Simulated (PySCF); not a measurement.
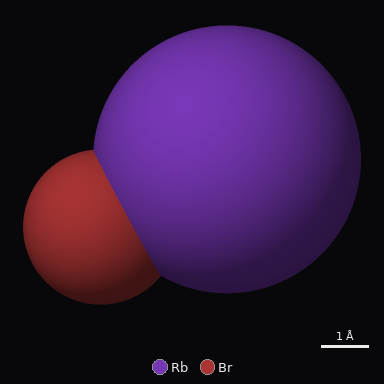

A diatomic species, drawn at its PBEsol/3-21G bond length. Charge 0, singlet. Program: PySCF 2.14.0; non-relativistic.

Give the equilibrium distance, the harmonic wavenumber and the dissociation energy to ground-configuration atoms with CCSD(T)/3-21G; PBEsol/3-21G.

The species is RbBr.

```json
{"level": "CCSD(T)/3-21G", "r_e (Å)": "3.181", "ω_e (cm⁻¹)": "144", "D_e (eV)": "2.77"}
{"level": "PBEsol/3-21G", "r_e (Å)": "3.091", "ω_e (cm⁻¹)": "148", "D_e (eV)": "3.36"}
```
